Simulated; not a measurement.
# Lu on the In site in InP: how the atoms around it move

Lu on the In site in InP, a crystal with space group F4̄3m: neutral, in a supercell of 54 atoms. The atoms were relaxed with r²SCAN.

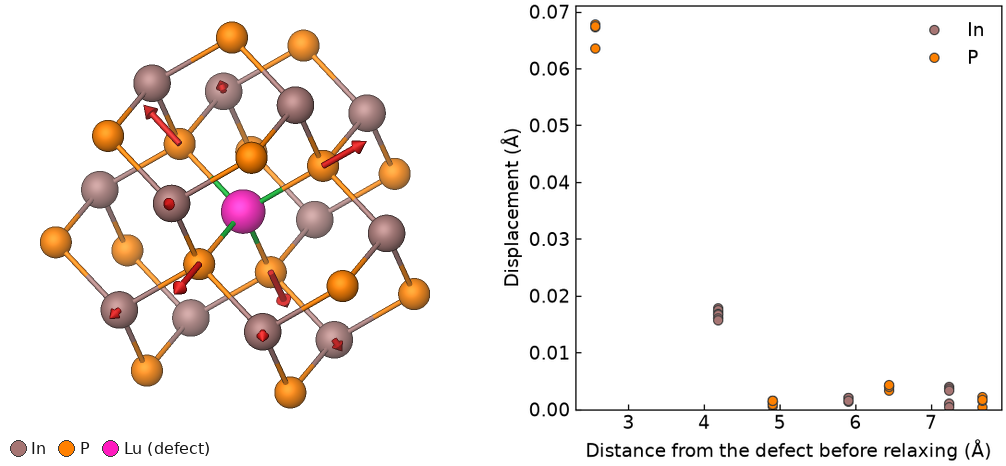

Left: the surroundings of the defect before relaxing, with arrows 22 times as long as the displacements. Right: how far each other atom moves.

The nearest neighbours of the Lu atom are four P. Their distance from it grows from 2.56 to 2.62 Å on average. The largest displacement of another atom is 0.07 Å; beyond 6.3 Å, half the shortest distance between a defect and its periodic image, no atom moves by more than 0.01 Å.

The run (relaxation of atoms, r2SCAN, LuIn26P27, 54 atoms, k-mesh 2×2×2, cutoff 500 eV) took 4.5 min on 4 threads of Intel Xeon 6975P-C (Granite Rapids), shared host.
